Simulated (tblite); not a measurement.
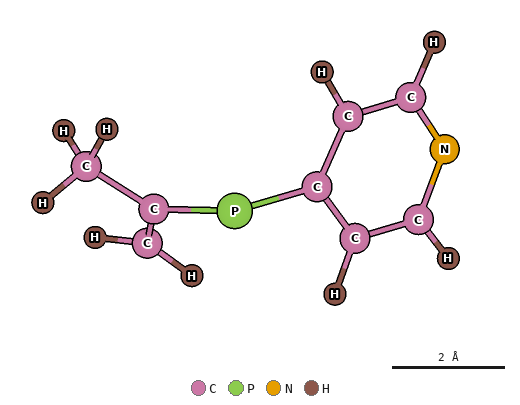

Starting structure of C8H9NP (charge −1). The picture is a ball-and-stick view, seen at a tilt.

Theory: GFN2-xTB geometry optimisation, gas phase (tblite).

```xyz
19

C     2.1048   -1.2402    0.1598
C     1.9558   -0.0090   -0.3392
C     3.1197    0.9235   -0.1199
P     0.5172    0.5683   -1.2089
C    -0.9992    0.2281   -0.3098
C    -1.6232   -1.0191   -0.3546
C    -2.7928   -1.2696    0.3297
N    -3.3498   -0.2761    1.0621
C    -2.7965    0.9486    1.1315
C    -1.6420    1.1904    0.4517
H     3.0281   -1.4590    0.6702
H     1.3386   -2.0150    0.0822
H     3.9478    0.7081   -0.7812
H     2.7119    1.9540   -0.3301
H     3.4721    0.9258    0.9028
H    -1.1972   -1.8313   -0.9092
H    -3.2879   -2.2337    0.3207
H    -3.2902    1.7077    1.7231
H    -1.2269    2.2075    0.5421
```

Where does the relaxation end?

Answer. The atom that moves furthest after the best rigid fit is P4 (1.92 Å). Largest moves by element: P 1.92 Å, H 1.88 Å, C 0.88 Å, N 0.70 Å. Near-neighbour distances that change, for instance: C2–P4 1.777 → 1.817 Å, C3–H14 1.128 → 1.091 Å, P4–C5 1.795 → 1.763 Å, C5–C10 1.385 → 1.416 Å. Bond angles that change, for instance: C2–P4–C5 112.1° → 104.2°, C7–N8–C9 121.8° → 115.1°, C3–C2–P4 119.7° → 113.8°. Among other motions, torsion angles change about C2–P4 by about 90°, C2–C3 by about 85°, P4–C5 by about 65°. The energy falls by 25.6 kcal/mol in 174 geometry steps. The run took 1.6 s on 1 thread of Arm Neoverse V1 (shared host).

History of the run:

```
step  E − E(0), kcal/mol
   0                0.00
   1               -6.09
   2               -8.14
   3               -9.70
   4              -10.25
   5              -10.94
   6              -11.46
   7              -11.81
   8              -12.08
   9              -12.37
  10              -12.66
  19              -15.73
  27              -18.43
  36              -20.96
  45              -21.76
  53              -22.70
  62              -23.87
  70              -24.48
  79              -24.61
  88              -24.78
  96              -24.94
 105              -25.02
 114              -25.11
 122              -25.23
 131              -25.34
 139              -25.38
 148              -25.48
 157              -25.59
 165              -25.61
 174              -25.62
```

Final geometry:

```xyz
19

C     1.9312   -1.1697    0.5347
C     1.9476    0.0808    0.0695
C     3.0899    0.5641   -0.7828
P     0.7580    1.3815    0.5091
C    -0.8044    0.5661    0.4826
C    -1.1252   -0.6642   -0.1340
C    -2.4229   -1.1063   -0.1392
N    -3.4615   -0.4621    0.4010
C    -3.1688    0.7157    0.9617
C    -1.9143    1.2603    1.0227
H     2.7025   -1.8829    0.2671
H     1.1506   -1.5300    1.1839
H     3.8933   -0.1740   -0.8314
H     2.7365    0.7688   -1.7945
H     3.4818    1.4979   -0.3799
H    -0.3526   -1.2459   -0.6173
H    -2.6765   -2.0530   -0.6135
H    -4.0213    1.2397    1.3901
H    -1.7534    2.2224    1.4931
```

The end point in the same view:

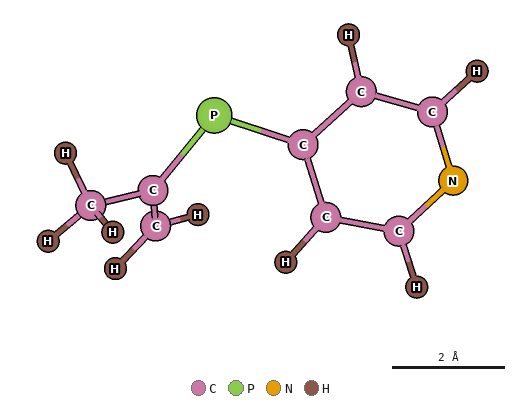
